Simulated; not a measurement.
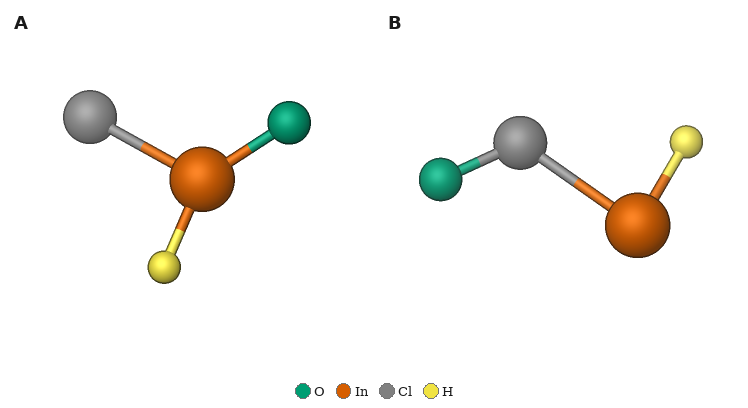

2 stationary structures of one formula. The species has charge −1 and is a spin singlet. Geometries: PBE0-D4/def2-TZVPD. Electronic energies: RHF-CCSD(T) (frozen core)/def2-TZVPPD, without zero-point energy. No frequency run is at hand to confirm each as a minimum.

### Which structure is the most stable?

A is lowest (Cs); B lies 302.9 kJ/mol above it (Cs).

Of two timed runs behind this (CCSD(T)/def2-TZVPPD; inputs of 4 atoms), the shorter took 21 s of wall time and the longer 57 s, on 2 threads of Arm Neoverse V1. The hosts were shared, and the program was a development build.
